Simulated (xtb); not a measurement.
# Geometry relaxation of C4H5S (charge −1) (part 1 of 2)

C4H5S, charge −1, SMILES [S-]C1C=CC1, computed with GFN2-xTB (xtb 6.7.1).

The geometry comes from this level: GFN2-xTB.

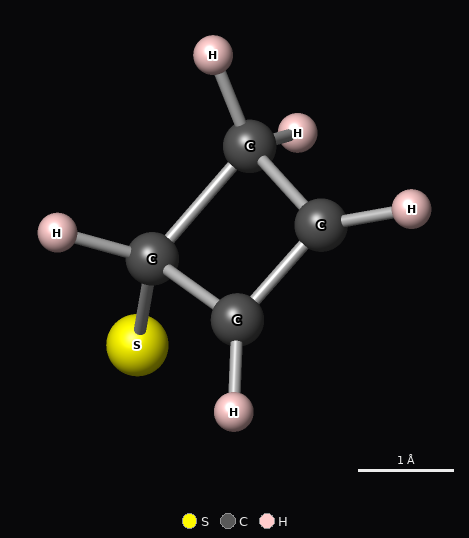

**Figure 1.** The starting structure (ball-and-stick view, seen at a tilt). Bond lengths as drawn: C–C 1.33 to 1.57 Å, C–H 1.08 to 1.10 Å and C–S 1.80 Å.

**The input (start.xyz)**
```
10

S     -1.894900     0.058900     1.505290
C     -0.306360     0.441990     0.761670
C      0.617420    -0.733530     0.616040
C      0.639910    -0.676850    -0.713540
C     -0.258830     0.522060    -0.801070
H      0.132940     1.317400     1.261090
H      1.024990    -1.415700     1.346230
H      1.087570    -1.284910    -1.489170
H     -1.227830     0.339600    -1.265800
H      0.185090     1.431050    -1.220760
```

Run as:
```bash
xtb start.xyz -c -1 --gfn2 --ohess tight > xtb.out 2> xtb.err
```

**What the program printed**
```
* xtb version 6.7.1
   ID    Z sym.   atoms
    1   16 S      1
    2    6 C      2-5
    3    1 H      6-10

           -------------------------------------------------
          |                Calculation Setup                |
           -------------------------------------------------

          program call               : xtb start.xyz -c -1 --gfn2 --ohess tight
          coordinate file            : start.xyz
          omp threads                :                     1

           -------------------------------------------------
          |                 G F N 2 - x T B                 |
           -------------------------------------------------

      * Hamiltonian:
        H0-scaling (s, p, d)           1.850000    2.230000    2.230000
        zeta-weighting                 0.500000
      * Dispersion:
        s8                             2.700000
        a1                             0.520000
        a2                             5.000000
        s9                             5.000000
      * Repulsion:
        kExp                           1.500000    1.000000
        rExp                           1.000000
      * Coulomb:
        alpha                          2.000000
        third order                    shell-resolved
        anisotropic                    true
        a3                             3.000000
        a5                             4.000000
        cn-shift                       1.200000
        cn-exp                         4.000000
        max-rad                        5.000000

          ...................................................
          :                      SETUP                      :
          :.................................................:
          :  # basis functions                  31          :
          :  # atomic orbitals                  30          :
          :  # shells                           16          :
          :  # electrons                        28          :
          :  max. iterations                   250          :
          :  Hamiltonian                  GFN2-xTB          :
          :  restarted?                      false          :
          :  GBSA solvation                  false          :
          :  PC potential                    false          :
          :  electronic temp.          300.0000000     K    :
          :  accuracy                    1.0000000          :
          :  -> integral cutoff          0.2500000E+02      :
          :  -> integral neglect         0.1000000E-07      :
          :  -> SCF convergence          0.1000000E-05 Eh   :
          :  -> wf. convergence          0.1000000E-03 e    :
          :  Broyden damping             0.4000000          :
          :  net charge                         -1          :
          :  unpaired electrons                  0          :
          ...................................................

 iter      E             dE          RMSdq      gap      omega  full diag
   1    -14.5818072 -0.145818E+02  0.592E+00    4.85       0.0  T
   2    -14.6802135 -0.984063E-01  0.368E+00    2.34       1.0  T
   3    -14.6820389 -0.182541E-02  0.163E+00    1.72       1.0  T
   4    -14.6797455  0.229335E-02  0.932E-01    1.47       1.0  T
   5    -14.6854741 -0.572860E-02  0.325E-01    1.49       1.0  T
   6    -14.6856043 -0.130200E-03  0.185E-01    1.48       1.0  T
   7    -14.6856706 -0.662862E-04  0.442E-02    1.51       1.0  T
   8    -14.6856737 -0.310972E-05  0.241E-02    1.51       1.3  T
   9    -14.6856740 -0.253068E-06  0.354E-03    1.51       8.9  T
  10    -14.6856740 -0.792276E-08  0.127E-03    1.51      24.9  T
  11    -14.6856740 -0.134943E-08  0.339E-04    1.51      93.4  T
  12    -14.6856740 -0.236451E-10  0.599E-05    1.51     527.8  T

   *** convergence criteria satisfied after 12 iterations ***

         #    Occupation            Energy/Eh            Energy/eV
      -------------------------------------------------------------
         1        2.0000           -0.4817971             -13.1104
       ...           ...                  ...                  ...
         8        2.0000           -0.3113228              -8.4715
         9        2.0000           -0.2767437              -7.5306
        10        2.0000           -0.2669148              -7.2631
        11        2.0000           -0.2483125              -6.7569
        12        2.0000           -0.2221053              -6.0438
        13        2.0000           -0.1069069              -2.9091
        14        2.0000           -0.1052209              -2.8632 (HOMO)
        15                         -0.0497999              -1.3551 (LUMO)
        16                          0.0579475               1.5768
        17                          0.1705241               4.6402
        18                          0.2111785               5.7465
        19                          0.2324290               6.3247
       ...                                ...                  ...
        30                          0.9091857              24.7402
      -------------------------------------------------------------
                  HL-Gap            0.0554210 Eh            1.5081 eV
             Fermi-level           -0.0774380 Eh           -2.1072 eV

 SCC (total)                   0 d,  0 h,  0 min,  0.005 sec
 SCC setup                      ...        0 min,  0.000 sec (  1.479%)
 Dispersion                     ...        0 min,  0.000 sec (  0.867%)
 classical contributions        ...        0 min,  0.000 sec (  0.241%)
 integral evaluation            ...        0 min,  0.001 sec ( 15.861%)
 iterations                     ...        0 min,  0.002 sec ( 39.970%)
 molecular gradient             ...        0 min,  0.002 sec ( 39.219%)
 printout                       ...        0 min,  0.000 sec (  2.192%)

         :::::::::::::::::::::::::::::::::::::::::::::::::::::
         ::                     SUMMARY                     ::
         :::::::::::::::::::::::::::::::::::::::::::::::::::::
         :: total energy             -14.500202789028 Eh    ::
         :: gradient norm              0.000752511336 Eh/a0 ::
         :: HOMO-LUMO gap              1.508082675938 eV    ::
         ::.................................................::
         :: SCC energy               -14.685670392976 Eh    ::
         :: -> isotropic ES            0.133261375878 Eh    ::
         :: -> anisotropic ES          0.006144892244 Eh    ::
         :: -> anisotropic XC          0.012135511736 Eh    ::
         :: -> dispersion             -0.007226270145 Eh    ::
         :: repulsion energy           0.185467603948 Eh    ::
         :: add. restraining           0.000000000000 Eh    ::
         :: total charge              -1.000000000000 e     ::
         :::::::::::::::::::::::::::::::::::::::::::::::::::::

      -----------------------------------------------------------
     |                   =====================                   |
     |                        A N C O P T                        |
     |                   =====================                   |
     |               Approximate Normal Coordinate               |
     |                Rational Function Optimizer                |
      -----------------------------------------------------------
      -----------------------------------------------------------
     |                   =====================                   |
     |                        A N C O P T                        |
     |                   =====================                   |
     |               Approximate Normal Coordinate               |
     |                Rational Function Optimizer                |
      -----------------------------------------------------------

          ...................................................
          :                      SETUP                      :
          :.................................................:
          :   optimization level             tight          :
          :   max. optcycles                   200          :
          :   ANC micro-cycles                  20          :
          :   degrees of freedom                24          :
          :.................................................:
          :   RF solver                   davidson          :
          :   write xtbopt.log                true          :
          :   linear?                        false          :
          :   energy convergence         0.1000000E-05 Eh   :
          :   grad. convergence          0.8000000E-03 Eh/α :
          :   maxmium RF displ.          1.0000000          :
          :   Hlow (freq-cutoff)         0.1000000E-01      :
          :   Hmax (freq-cutoff)         5.0000000          :
          :   S6 in model hess.         20.0000000          :
          ...................................................

generating ANC from exact Hessian ...
Using Lindh-Hessian (1995)
 Shifting diagonal of input Hessian by    0.0000000000000000
 Lowest  eigenvalues of input Hessian
    0.000000    0.000000    0.000000    0.000000    0.000000    0.000000
    0.011909    0.021651    0.031772    0.041610    0.044465    0.056470
    0.075567    0.092395    0.110146    0.124762    0.145572    0.191783
 Highest eigenvalues
    0.990617    1.037395    1.149550    1.400097    1.546752    1.896149

........................................................................
.............................. CYCLE    1 ..............................
........................................................................

 iter      E             dE          RMSdq      gap      omega  full diag
   1    -14.6856740 -0.146857E+02  0.238E-05    1.51       0.0  T
   2    -14.6856740 -0.163780E-11  0.117E-05    1.51    2711.3  T
   3    -14.6856740 -0.550671E-13  0.610E-06    1.51    5186.1  T
     SCC iter.                  ...        0 min,  0.001 sec
     gradient                   ...        0 min,  0.001 sec
 * total energy  :   -14.5002028 Eh     change       -0.6322054E-11 Eh
   gradient norm :     0.0007526 Eh/α   predicted     0.0000000E+00 (-100.00%)
   displ. norm   :     0.0032021 α      lambda       -0.8682301E-06
   maximum displ.:     0.0016044 α      in ANC's #3, #7, #4, ...

   *** GEOMETRY OPTIMIZATION CONVERGED AFTER 1 ITERATIONS ***

------------------------------------------------------------------------
 total energy gain   :        -0.0000000 Eh       -0.0000 kcal/mol
 total RMSD          :         0.0000000 a0        0.0000 Å
 total power (kW/mol):        -0.0000000 (step)   -0.0000 (real)
------------------------------------------------------------------------

 ANCopt (total)                0 d,  0 h,  0 min,  0.004 sec
 optimizer setup                ...        0 min,  0.000 sec (  1.571%)
 model hessian                  ...        0 min,  0.001 sec ( 18.638%)
 ANC generation                 ...        0 min,  0.000 sec (  2.992%)
 coordinate transformation      ...        0 min,  0.000 sec (  0.252%)
 single point calculation       ...        0 min,  0.002 sec ( 69.078%)
 optimization log               ...        0 min,  0.000 sec (  1.523%)
 hessian update                 ...        0 min,  0.000 sec (  0.019%)
 rational function              ...        0 min,  0.000 sec (  2.325%)

================
 final structure:
================
10
 xtb: 6.7.1
S           -1.89490000000000        0.05890000000000        1.50529000000000
C           -0.30636000000000        0.44199000000000        0.76167000000000
C            0.61742000000000       -0.73353000000000        0.61604000000000
C            0.63991000000000       -0.67685000000000       -0.71354000000000
C           -0.25883000000000        0.52206000000000       -0.80107000000000
H            0.13294000000000        1.31740000000000        1.26109000000000
H            1.02499000000000       -1.41570000000000        1.34623000000000
H            1.08757000000000       -1.28491000000000       -1.48917000000000
H           -1.22783000000000        0.33960000000000       -1.26580000000000
H            0.18509000000000        1.43105000000000       -1.22076000000000

 Bond Distances (Angstroems)
 ---------------------------
S1-C2=1.7953         C2-S1=1.7953         C2-C3=1.5021         C2-C5=1.5655         C2-H6=1.0994         C3-C2=1.5021
C3-C4=1.3310         C3-H7=1.0792         C4-C3=1.3310         C4-C5=1.5009         C4-H8=1.0825         C5-C2=1.5655
C5-C4=1.5009         C5-H9=1.0901         C5-H10=1.0952        H6-C2=1.0994         H7-C3=1.0792         H8-C4=1.0825
H9-C5=1.0901         H10-C5=1.0952
 C  H  Rav=1.0893 sigma=0.0076  Rmin=1.0792  Rmax=1.0994     5
 C  C  Rav=1.4749 sigma=0.0871  Rmin=1.3310  Rmax=1.5655     4
 S  C  Rav=1.7953 sigma=0.0000  Rmin=1.7953  Rmax=1.7953     1

 selected bond angles (degree)
 --------------------
C3-C2-S1=114.67                C5-C2-S1=116.82                C5-C2-C3= 85.67                H6-C2-S1=109.59
H6-C2-C3=114.92                H6-C2-C5=113.62                C4-C3-C2= 94.24                H7-C3-C2=131.40
H7-C3-C4=134.14                C5-C4-C3= 94.71                H8-C4-C3=134.33                H8-C4-C5=130.89
C4-C5-C2= 85.36                H9-C5-C2=112.96                H9-C5-C4=115.05                H10-C5-C2=115.93
H10-C5-C4=116.27               H10-C5-H9=109.63

 selected dihedral angles (degree)
 ---------------------------------
C4-C3-C2-S1=116.68            C4-C3-C2-C5=359.09            C4-C3-C2-H6=245.02            H7-C3-C2-S1=301.58
H7-C3-C2-C5=183.98            H7-C3-C2-H6= 69.91            C5-C4-C3-C2=  0.95            C5-C4-C3-H7=175.84
H8-C4-C3-C2=183.81            H8-C4-C3-H7=358.69            C4-C5-C2-S1=245.30            C4-C5-C2-C3=  0.81
C4-C5-C2-H6=116.16            H9-C5-C2-S1=  0.57            H9-C5-C2-C3=116.09            H9-C5-C2-H6=231.44
H10-C5-C2-S1=128.28           H10-C5-C2-C3=243.79           H10-C5-C2-H6=359.14           C2-C5-C4-C3=359.08
C2-C5-C4-H8=176.38            H9-C5-C4-C3=245.88            H9-C5-C4-H8= 63.18            H10-C5-C4-C3=115.78
H10-C5-C4-H8=293.07
           -------------------------------------------------
          |                Final Singlepoint                |
           -------------------------------------------------
```

Run time: the xtb run behind this (10 atoms in its input) needed 0.2 s of wall time on one thread of Intel Xeon 6975P-C (Granite Rapids). The host was shared with other jobs.
